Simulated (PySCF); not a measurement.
# Geometry relaxation, with input and output: H₄OF₂

- system: H₄OF₂
- method: PBE0-D3(BJ)/def2-SVPD geometry optimisation, gas phase (PySCF 2.14.0)

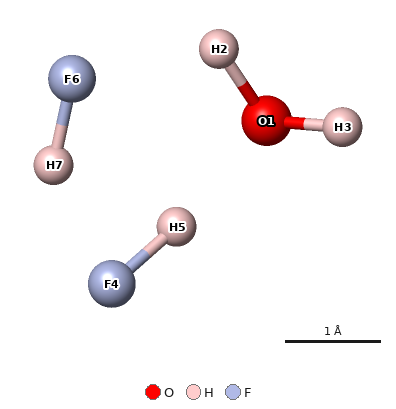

Figure 1. The input geometry (ball-and-stick view, seen at a tilt; atoms are numbered from 1 in the order of the input). Bond lengths as drawn: F–H 0.96 to 1.00 Å and H–O 0.95 to 1.00 Å.

## Input
```
{"job": {"xc": "PBE0", "basis": "def2-SVPD", "d3": "d3bj", "grid": 2, "kind": "geom", "shake": 0.01}, "charge": 0, "multiplicity": 1, "parts": [{"atoms": "0-2", "charge": 0, "multiplicity": 1}, {"atoms": "3-4", "charge": 0, "multiplicity": 1}, {"atoms": "5-6", "charge": 0, "multiplicity": 1}]}
O     -0.005835    -0.288165     0.424310
H     -0.692992     0.429410     0.530495
H      0.665206     0.100424    -0.120932
F      0.649892    -0.295441     2.791740
H      0.410220    -0.471173     1.836455
F     -0.736710     1.760120     2.253524
H     -0.246193     1.181661     2.842801
```

The first line tells a small driver script what to run in PySCF; the rest is the geometry in Å.

Hardware: 1 CPU thread, shared host.

Command:
```bash
OMP_NUM_THREADS=1 python <driver script> task.json out
```

## The program's output
```
step   0  E = -276.88386887  max force = 0.033474
step   1  E = -276.88684567  max force = 0.008642
step   2  E = -276.88698116  max force = 0.004964
step   3  E = -276.88746463  max force = 0.003177
step   4  E = -276.88756725  max force = 0.002084
step   5  E = -276.88764402  max force = 0.001000
step   6  E = -276.88771196  max force = 0.001023
step   7  E = -276.88775592  max force = 0.000557
step   8  E = -276.88776587  max force = 0.000816
step   9  E = -276.88776861  max force = 0.000102
optimisation converged
```

## Trajectory as extended XYZ (Å, eV, eV/Å), 10 frames, from step=0 to step=9
```
7
Properties=species:S:1:pos:R:3:forces:R:3 step=0 energy=-7534.39384
O    -0.0058   -0.2882    0.4243   -1.7213   0.6099   0.4532
H    -0.6930    0.4294    0.5305    0.9979  -0.9700  -0.0271
H     0.6652    0.1004   -0.1209    0.6601   0.2815  -0.4673
F     0.6499   -0.2954    2.7917   -0.2587  -0.2686  -0.6297
H     0.4102   -0.4712    1.8365    0.3577   0.3986   0.8482
F    -0.7367    1.7601    2.2535    0.3656  -0.4330   0.7143
H    -0.2462    1.1817    2.8428   -0.4013   0.3815  -0.8915
7
Properties=species:S:1:pos:R:3:forces:R:3 step=1 energy=-7534.47484
O    -0.0333   -0.2440    0.4224    0.4154  -0.3326  -0.1794
H    -0.6428    0.4849    0.5459   -0.3462   0.4444   0.0323
H     0.6493    0.0783   -0.1781   -0.0977  -0.0500   0.0376
F     0.6139   -0.3304    2.8031    0.0015   0.0902   0.1395
H     0.4603   -0.4350    1.8565   -0.0005  -0.1141  -0.1284
F    -0.7558    1.8066    2.3900   -0.0382  -0.0404  -0.1617
H    -0.2457    1.0824    2.7039    0.0657   0.0025   0.2602
7
Properties=species:S:1:pos:R:3:forces:R:3 step=2 energy=-7534.47853
O    -0.0400   -0.2322    0.4013    0.0021  -0.0605  -0.0703
H    -0.6482    0.5133    0.5227    0.1131  -0.0230   0.0863
H     0.6438    0.0763   -0.2014   -0.0380  -0.0010  -0.0183
F     0.6049   -0.2987    2.8029    0.1336  -0.2319   0.0402
H     0.4697   -0.4765    1.8613   -0.1205   0.2553   0.0812
F    -0.7493    1.7565    2.3335   -0.0884   0.1305   0.0373
H    -0.2410    1.1168    2.8010   -0.0019  -0.0693  -0.1563
7
Properties=species:S:1:pos:R:3:forces:R:3 step=3 energy=-7534.49168
O    -0.0328   -0.2404    0.3932   -0.1633   0.1159   0.1519
H    -0.6332    0.5103    0.5367    0.1273  -0.0919  -0.0291
H     0.6390    0.0716   -0.2197    0.0277   0.0036  -0.0244
F     0.6284   -0.3344    2.8159   -0.0728   0.0328  -0.1230
H     0.4485   -0.4384    1.8705    0.0867  -0.0237   0.0474
F    -0.7592    1.7655    2.3358    0.0348  -0.0644   0.0422
H    -0.2451    1.1159    2.7847   -0.0404   0.0277  -0.0651
7
Properties=species:S:1:pos:R:3:forces:R:3 step=4 energy=-7534.49448
O    -0.0392   -0.2355    0.4186    0.0673  -0.0074  -0.0694
H    -0.6211    0.5262    0.5512   -0.0419   0.0693   0.0395
H     0.6353    0.0563   -0.2031   -0.0153  -0.0342  -0.0157
F     0.6152   -0.3319    2.8069    0.0375   0.0463   0.1072
H     0.4669   -0.4360    1.8582   -0.0427  -0.0400  -0.0650
F    -0.7648    1.7705    2.3462   -0.0109  -0.0009  -0.0429
H    -0.2460    1.1023    2.7580    0.0059  -0.0332   0.0463
7
Properties=species:S:1:pos:R:3:forces:R:3 step=5 energy=-7534.49657
O    -0.0392   -0.2297    0.4155    0.0236  -0.0171  -0.0298
H    -0.6103    0.5393    0.5574   -0.0121   0.0514   0.0268
H     0.6304    0.0511   -0.2163   -0.0116  -0.0253  -0.0005
F     0.6207   -0.3221    2.8103    0.0070  -0.0058   0.0382
H     0.4614   -0.4428    1.8642    0.0044   0.0089  -0.0249
F    -0.7640    1.7626    2.3382   -0.0311   0.0148  -0.0322
H    -0.2506    1.0981    2.7633    0.0198  -0.0269   0.0224
7
Properties=species:S:1:pos:R:3:forces:R:3 step=6 energy=-7534.49841
O    -0.0454   -0.2196    0.4169   -0.0090   0.0191   0.0280
H    -0.5864    0.5708    0.5712    0.0315  -0.0090   0.0094
H     0.6172    0.0308   -0.2342   -0.0086  -0.0102  -0.0036
F     0.6238   -0.3201    2.8171   -0.0017  -0.0193  -0.0526
H     0.4666   -0.4402    1.8691    0.0065   0.0170   0.0355
F    -0.7702    1.7464    2.3225   -0.0100   0.0080   0.0064
H    -0.2556    1.0955    2.7692   -0.0087  -0.0056  -0.0231
7
Properties=species:S:1:pos:R:3:forces:R:3 step=7 energy=-7534.49961
O    -0.0491   -0.2037    0.4318   -0.0265   0.0261   0.0065
H    -0.5417    0.6161    0.6001    0.0188  -0.0278  -0.0076
H     0.5957   -0.0003   -0.2524    0.0006  -0.0070   0.0028
F     0.6310   -0.3155    2.8180   -0.0130  -0.0243  -0.0198
H     0.4690   -0.4399    1.8709    0.0286   0.0187   0.0214
F    -0.7806    1.7320    2.3077   -0.0005   0.0028   0.0224
H    -0.2679    1.0850    2.7642   -0.0080   0.0115  -0.0257
7
Properties=species:S:1:pos:R:3:forces:R:3 step=8 energy=-7534.49988
O    -0.0512   -0.2028    0.4316    0.0050   0.0050   0.0174
H    -0.5393    0.6192    0.5995    0.0050  -0.0079  -0.0085
H     0.5935   -0.0048   -0.2543   -0.0045  -0.0007  -0.0032
F     0.6292   -0.3183    2.8201   -0.0069  -0.0094  -0.0419
H     0.4756   -0.4389    1.8713    0.0035   0.0080   0.0301
F    -0.7829    1.7355    2.3116    0.0053  -0.0049   0.0073
H    -0.2693    1.0836    2.7595   -0.0074   0.0100  -0.0012
7
Properties=species:S:1:pos:R:3:forces:R:3 step=9 energy=-7534.49996
O    -0.0498   -0.2036    0.4325    0.0042   0.0053   0.0020
H    -0.5397    0.6176    0.5976   -0.0010  -0.0013  -0.0044
H     0.5944   -0.0057   -0.2538   -0.0020  -0.0030  -0.0049
F     0.6284   -0.3208    2.8183    0.0001   0.0023   0.0009
H     0.4756   -0.4376    1.8697   -0.0015  -0.0027   0.0016
F    -0.7827    1.7373    2.3136    0.0041  -0.0036   0.0048
H    -0.2698    1.0852    2.7612   -0.0039   0.0031   0.0000
```

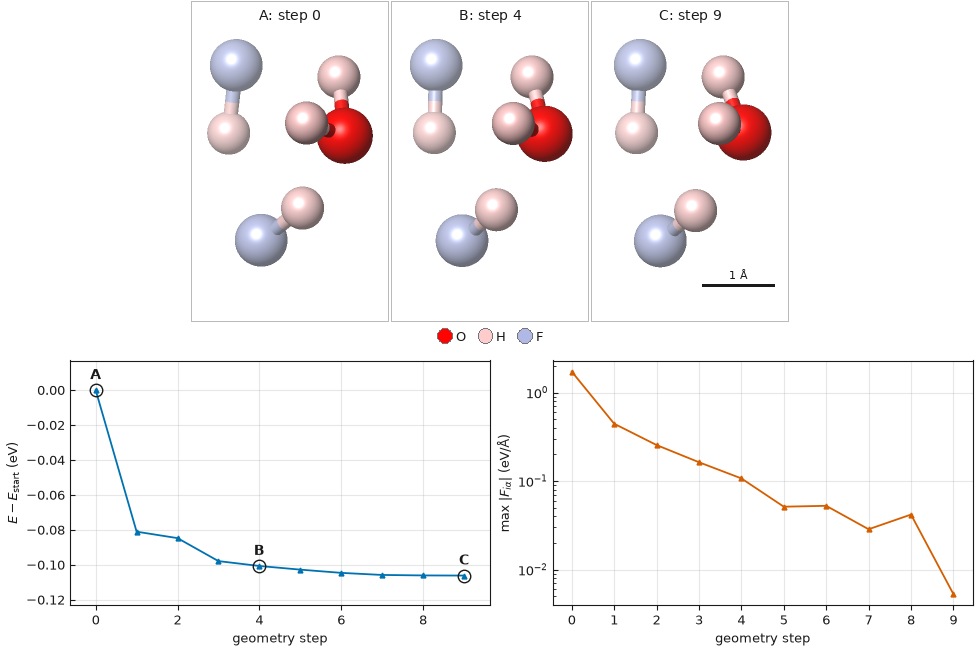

Figure 2. Frames of the relaxation (ball-and-stick view, seen at a tilt) above the curves, on which the letters mark them (steps are counted from 0).

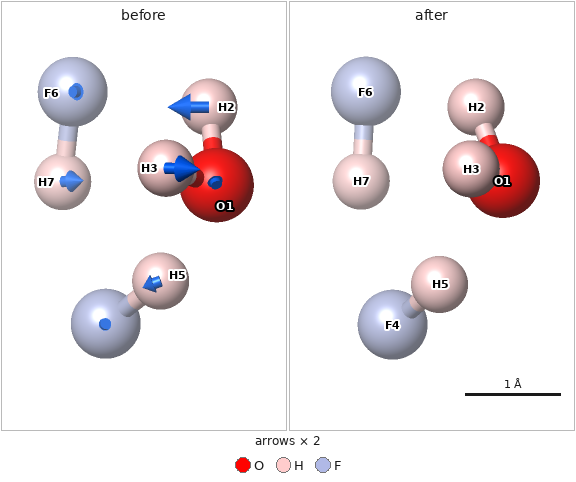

Figure 3. Before (left) and after (right) the relaxation, at one scale (ball-and-stick view, seen at a tilt). The blue arrows give the displacements, magnified 2 times. H2 moves most after the best rigid fit: 0.22 Å. By element the largest moves are H 0.22 Å, F 0.08 Å, O 0.07 Å. Distances before and after: F4–H5 1.000 → 0.968 Å, O1–H2 0.999 → 0.970 Å, F6–H7 0.960 → 0.943 Å, O1–H3 0.948 → 0.962 Å. The energy falls by 0.106 eV in 9 geometry steps. The largest force component goes from 1.7 to 0.0053 eV/Å. (Atoms are counted from 1 in the order of the input.)

## Key numbers

```json
{"quantity": "outcome", "value": "converged"}
{"quantity": "total energy", "value": "−276.887769 hartree"}
{"quantity": "dipole moment", "value": "2.92 D"}
{"quantity": "point group", "value": "C1"}
{"quantity": "wall time", "value": "21 s"}
{"quantity": "peak memory", "value": "0.45 GiB"}
```

Hardware: one thread of Arm Neoverse V2. The machine was shared with other jobs.
